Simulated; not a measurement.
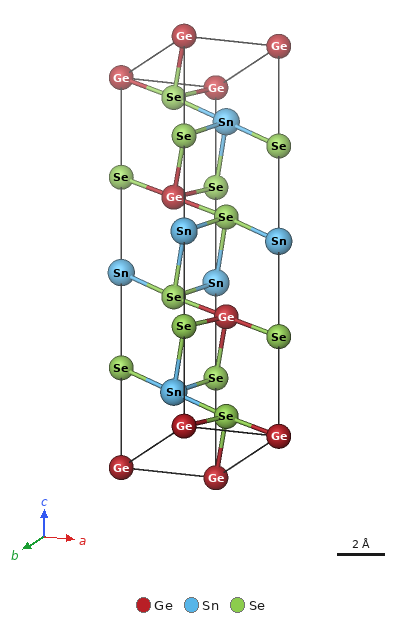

The input geometry (ball-and-stick view of the cell 3 times as large as that of the calculation, set on its symmetry axes, seen at an oblique angle). An atom can appear more than once, as a periodic image. Near neighbours in the periodic cell (some may lie outside the picture): Ge has 6 Se at 2.84 Å; Sn has 6 Se at 2.98 Å; Se has 3 Ge at 2.84 Å and 3 Sn at 2.98 Å.

## Run report: SnGeSe$_{2}$, single-point calculation

SnGeSe$_{2}$ (R-3m, 4 atoms in the cell), computed with DFT, r2SCAN, plane waves, PAW.

The structure was built on a prototype by a generator; it need not be a known phase. The run did not end well. The geometry comes from this level: r2SCAN. It belongs to a series of runs on one base structure; here: drawn settings.

## The input
```yaml
crystal:
  lattice:
    - [2.0534186149, 1.1855417901, 6.7341196092]
    - [-2.0534186149, 1.1855417901, 6.7341196092]
    - [0.0, -2.3710835802, 6.7341196092]
  atoms:
    - { symbol: Ge, position: [1.0, 0.0, 0.0] }
    - { symbol: Sn, position: [0.5, 0.5, 0.5] }
    - { symbol: Se, position: [0.2556604464, 0.2556604464, 0.2556604464] }
    - { symbol: Se, position: [0.7443395536, 0.7443395536, 0.7443395536] }
kpoints:
  mp_grid: { grid: [6, 6, 6] }
hamiltonian:
  xc: r2scan
scf:
  occupations: { method: fermi_dirac, width: 0.02 }
output:
  optics:
    e_range: [2, 10]
    de: 0.05
    sigma: 0.15
    scissors: 0
    scheme: fermi_dirac
    drude_damping: 0.1
    bands: auto
```

Run on 4 threads of Arm Neoverse V2, 24 GiB of memory available, shared host.

Launched with:
```bash
dft run input.yaml --threads 4 --pin off --max-ram 3686MiB --backend cpu --events-out ev --progress --plain --runs-dir out
```

## Log
```
basis.fft_grid_basis auto: the FFT boxes are laid along the combinations [[1, 0, -1], [0, 1, -1], [0, 0, 1]] of the cell's own vectors, 4.107, 4.107 and 7.139 Å long. The dense box has 30×30×54 points. Along the cell's own vectors, as sized, it would have 54×54×54, 3.24 times as many. Of the 12 symmetry operations that the crystal satisfies within crystal.symmetry.tolerance (time reversal apart; of a slab, those that keep its plane) the dense box along the cell's own vectors carries 12, and the one as laid loses 8 of those. basis.fft_grid_basis: typed keeps the cell's own vectors: state it where this run's energies or levels are differenced outside the engine with another run's, or held beside a run that keeps those vectors.
Engine: dft, aarch64-unknown-linux-gnu
Pseudopotentials: kind: paw
Pseudopotential: Ge, paw, valence charge 14, recommended cutoff 500 eV (meta_gga), Ge.paw
Pseudopotential: Sn, paw, valence charge 14, recommended cutoff 500 eV (meta_gga), Sn.paw
Pseudopotential: Se, paw, valence charge 16, recommended cutoff 500 eV (meta_gga), Se.paw
Functional definition: r2SCAN
  parameter k0 = 0.174
  parameter k1 = 0.065
  parameter a1 = 4.9479
  exchange = r2scan_x(k0 = k0, k1 = k1, a1 = a1)
  correlation = r2scan_c
Crystal: 4 atoms, lattice volume = 98.362 Å³
Basis set: ecut = 500 eV, 2473 PW (Γ), FFT grids on a1−a3, a2−a3, a3, exchange–correlation on 120×120×216 points (64 copies of the dense FFT grid, shifted against one another)
Bands: 36, of which v1, the nominal top of the filled ones, is band 30 counted from 1 (29 counted from 0)
Symmetry: 12 space group operations
Space group: R-3m (ITA 166), of the structure as read, at distance tolerance 4.6e-5 Å
k-points: 32 of 216
Non-local potential: Ge, projectors of the file, l = 0: 2, l = 1: 2, l = 2: 3, l = 3: 1
Non-local potential: Sn, projectors of the file, l = 0: 2, l = 1: 2, l = 2: 2, l = 3: 2
Non-local potential: Se, projectors of the file, l = 0: 2, l = 1: 2, l = 2: 3, l = 3: 1
PAW form: soft (Blöchl's): semilocal exchange-correlation on the pseudo side does not see the compensation charge
PAW frozen core: Ge, regenerated for the run's functional (the file was generated under x = pbe(κ = 0.804, μ = 0.2195149727645171), c = pbe(β = 0.06672455060314922))
PAW frozen core: Sn, regenerated for the run's functional (the file was generated under x = pbe(κ = 0.804, μ = 0.2195149727645171), c = pbe(β = 0.06672455060314922))
PAW frozen core: Se, regenerated for the run's functional (the file was generated under x = pbe(κ = 0.804, μ = 0.2195149727645171), c = pbe(β = 0.06672455060314922))
PAW one-centre angular grid: Ge, 590 points (default); XC on 160 Gauss nodes
PAW one-centre angular grid: Sn, 590 points (default); XC on 249 of its mesh's 2787 points in the sphere
PAW one-centre angular grid: Se, 590 points (default); XC on 160 Gauss nodes
Initial density: superposition of atomic densities (neutral atoms: chi_scale 0, normalization atom), corrected by the library's trained network
Initial wavefunctions: pseudopotential atomic-orbital guess
Functional: x = r2scan, c = r2scan; τ floored in thin density (d = 2e-4 eV/Å³)
SCF iter   1: F=—  HF=-21298.842078 eV  |F-HF|=—  |Δ(HF+E_count)|=         —  Δρ=4.89e-3  dr2=2.73e-2  dr2_τ=3.80e-3  ethr=1.77e-3  ⟨swp⟩=7.3  Hψ=4641  notcnv=0
preconditioner: auto → Resta (q_TF=auto, 2.513 Å⁻¹)  ε∞=4.1  [insulator: Δε(μ)=0.243 eV  Ē_g=9.481 eV  σ=0.020 eV  W_gap=1.00  n_scr=28 (ndim 8)  ℏωp=16.7 eV  f_vac=0.011  D(μ)=0.01/eV (n_scr^D=0)  ε∞_Penn≈4.1]
SCF iter   2: F=—  HF=-21298.856707 eV  |F-HF|=—  |Δ(HF+E_count)|=   1.46e-2  Δρ=2.19e-3  dr2=5.95e-3  dr2_τ=1.37e-4  ethr=4.55e-5  ⟨swp⟩=2.1  Hψ=2519  notcnv=0  defer=44
SCF iter   3: F=—  HF=-21298.856413 eV  |F-HF|=—  |Δ(HF+E_count)|=   2.95e-4  Δρ=9.28e-4  dr2=9.09e-4  dr2_τ=1.52e-5  ethr=9.92e-6  ⟨swp⟩=2.0  Hψ=1445  notcnv=0  defer=44
SCF iter   4: F=—  HF=-21298.856500 eV  |F-HF|=—  |Δ(HF+E_count)|=   8.73e-5  Δρ=2.48e-4  dr2=4.53e-5  dr2_τ=1.05e-6  ethr=1.51e-6  ⟨swp⟩=2.0  Hψ=1469  notcnv=0  defer=44
SCF iter   5: F=—  HF=-21298.856527 eV  |F-HF|=—  |Δ(HF+E_count)|=   2.72e-5  Δρ=5.39e-5  dr2=3.15e-6  dr2_τ=4.74e-8  ethr=7.55e-8  ⟨swp⟩=2.0  Hψ=1748  notcnv=0  defer=44
SCF iter   6: F=—  HF=-21298.856527 eV  |F-HF|=—  |Δ(HF+E_count)|=   4.05e-7  Δρ=2.53e-5  dr2=6.34e-7  dr2_τ=8.27e-9  ethr=5.25e-9  ⟨swp⟩=2.0  Hψ=2068  notcnv=0  defer=44
SCF iter   7: F=—  HF=-21298.856527 eV  |F-HF|=—  |Δ(HF+E_count)|=   9.80e-8  Δρ=8.79e-6  dr2=1.33e-7  dr2_τ=3.75e-9  ethr=1.06e-9  ⟨swp⟩=2.0  Hψ=1750  notcnv=0  defer=44
SCF iter   8: F=—  HF=-21298.856527 eV  |F-HF|=—  |Δ(HF+E_count)|=   4.21e-8  Δρ=2.96e-6  dr2=1.26e-8  dr2_τ=5.41e-11  ethr=2.21e-10  ⟨swp⟩=2.0  Hψ=2059  notcnv=0  defer=44
SCF iter   9: F=—  HF=-21298.856527 eV  |F-HF|=—  |Δ(HF+E_count)|=  4.73e-10  Δρ=7.52e-7  dr2=5.37e-10  dr2_τ=9.10e-12  ethr=2.10e-11  ⟨swp⟩=2.0  Hψ=1386  notcnv=0  defer=44
SCF iter  10: F=—  HF=-21298.856527 eV  |F-HF|=—  |Δ(HF+E_count)|=  1.96e-10  Δρ=1.19e-7  dr2=2.53e-11  dr2_τ=5.06e-13  ethr=1.00e-12  ⟨swp⟩=2.0  Hψ=1749  notcnv=0  defer=44
SCF iter  11: F=-21298.856527 eV  HF=-21298.856527 eV  |F-HF|=7.28e-12  |Δ(HF+E_count)|=  7.28e-12  Δρ=3.63e-8  dr2=1.21e-12  dr2_τ=2.66e-14  ethr=1.00e-12  ⟨swp⟩=7.7  Hψ=3224  notcnv=0
SCF 1 converged in 11 iterations: F = -21298.856527 eV  dr2 = 1.21e-12
  greatest PAW one-centre occupation: 1.000 electrons in one spin orbital (limit 2), on the Se atom at site 3 (counted from 0), in its partial waves of l = 2
```

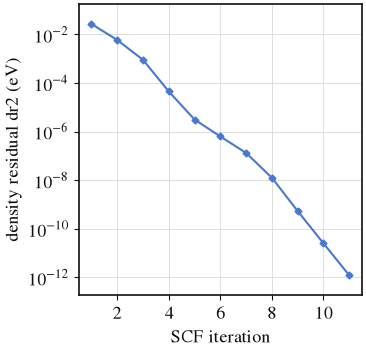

Convergence of the self-consistent field: density residual dr2 against the SCF iteration. The residual falls at every step. The field converged; the run failed or was cut off later.

```
NSCF: frozen V_eff on 32 k-points
Optics k sum: 0 of 32 k-points
Optics k sum: 0 of 32 k-points
Optics k sum: 2 of 32 k-points
Optics k sum: 4 of 32 k-points
Optics k sum: 5 of 32 k-points
Optics k sum: 7 of 32 k-points
Optics k sum: 8 of 32 k-points
Optics k sum: 10 of 32 k-points
Optics k sum: 12 of 32 k-points
Optics k sum: 13 of 32 k-points
Optics k sum: 15 of 32 k-points
Optics k sum: 16 of 32 k-points
WARN: the run was ended behind the SCF: a stop after 17 completed k-points of the optical sum inside the mesh's cells. The result of record stands; what else was asked for is given out only as far as it was finished by then, or is formed of that. The run will not end as completed
SCF converged after 11 iterations
Free energy (F): -21298.856527 eV
Harris-Foulkes:  -21298.856527 eV  (|F-HF|=7.28e-12)
Internal energy: -21298.856507 eV  (E = F + TS)
E sigma→0 (E₀):  -21298.856517 eV
Entropy (-TS):   -0.000020 eV (-0.005 meV/atom)
Fermi energy:    9.640658 eV
--- Per-component energies (eV) ---
  E_band       = -1023.529290
  E_kinetic    = 530.155773
  E_local      = -7910.403921  (includes V_loc(G=0)·N_el)
  E_nonlocal   = -809.321488
  E_hartree    = 3893.695223
  E_xc         = -640.866299
  E_vxc        = -384.150926  (∫ρ·V_xc dr)
  E_paw        = -10033.362841  (= ΣΔE_a)
  E_vpaw       = -258.083951  (= ΣTr[D̂ρ^β])
  E_aug_tail   = -0.000409  (compensation charges beyond the density's cutoff)
  E_vtau       = 20.885164  (kinetic-family band-sum trace: ∫τ·v_τ [+ j·A + Jᵃ·Aᵃ] dr)
  E_ewald      = -6324.872558
  E_core_change = -3.879986  (= ΣΔE_core)
  E_smearing   = -0.000020  (= −TS)
  E_closure    = 0.000000  (closes the sum)
  Σ components = -21298.856527   (vs F -21298.856527, Δ=0.00e0)
--- Band table (eV; the first three rows and the last of 32) ---
  k-point 0: bands = ["-39.4717", "-39.4717", "-39.4717", "-39.4717", "-39.4684", "-39.4684", "-39.4684", "-39.4683", "-39.4682", "-39.4682", "-16.4615", "-16.4615", "-16.4540", "-16.4539", "-16.4539", "-13.2102", "-13.2102", "-13.1964", "-13.1907", "-13.1907", "-5.7320", "-4.4579", "0.1595", "3.9767", "6.8093", "6.8113", "6.8113", "7.0953", "7.0953", "9.5336", "9.7749", "10.3551", "10.3551", "13.7813", "13.8303", "13.8303"]
  k-point 1: bands = ["-39.4717", "-39.4717", "-39.4717", "-39.4717", "-39.4684", "-39.4684", "-39.4684", "-39.4683", "-39.4682", "-39.4682", "-16.4624", "-16.4608", "-16.4543", "-16.4536", "-16.4534", "-13.2132", "-13.2051", "-13.1948", "-13.1930", "-13.1912", "-5.5082", "-4.3553", "0.4312", "2.9712", "5.3875", "6.4512", "6.6611", "6.7752", "7.9722", "8.1434", "10.8693", "11.0635", "11.5568", "13.0356", "13.4169", "13.4320"]
  k-point 2: bands = ["-39.4718", "-39.4717", "-39.4717", "-39.4716", "-39.4684", "-39.4683", "-39.4683", "-39.4683", "-39.4682", "-39.4681", "-16.4645", "-16.4599", "-16.4550", "-16.4527", "-16.4520", "-13.2215", "-13.2006", "-13.1977", "-13.1893", "-13.1860", "-4.9242", "-4.1818", "0.7352", "1.8702", "3.8943", "5.8926", "6.1724", "6.2976", "7.0748", "7.7436", "11.1787", "12.1508", "12.2431", "12.9686", "13.0594", "14.6610"]
  k-point 31: bands = ["-39.4717", "-39.4717", "-39.4717", "-39.4717", "-39.4684", "-39.4684", "-39.4684", "-39.4683", "-39.4683", "-39.4683", "-16.4615", "-16.4615", "-16.4540", "-16.4539", "-16.4539", "-13.2102", "-13.2102", "-13.1963", "-13.1907", "-13.1907", "-5.3581", "-5.0399", "1.5972", "2.1237", "6.8838", "6.8838", "6.9318", "6.9318", "7.7919", "8.7264", "11.3607", "11.3607", "11.4508", "11.8542", "12.0869", "12.0869"]
Error: SIGTERM received: cancelled by the caller after 17 completed k-points of the optical sum inside the mesh's cells, in an analysis behind the self-consistent cycle: that cycle's result was reported, and what else the deck asks for behind it is given out only as far as it was finished by then, or is formed of that: a resume of the run directory makes the rest
```

## What the run reported

| quantity | value |
| --- | --- |
| outcome | stopped at the time limit |
| space group (tolerance 0.01 Å) | R-3m (166) |
| electrons treated | 60 |
| free energy | −21298.8565 eV |
| Fermi energy | 9.641 eV |
| wall time | 1.9 min (CPU time 4.5 min) |
| peak memory | 1.6 GiB |

## Diagnosis

Settings chosen away from the usual ones: drawn settings. The run was cut off by its time limit, so the output is incomplete. Warnings of the run: an analysis step after the SCF failed.
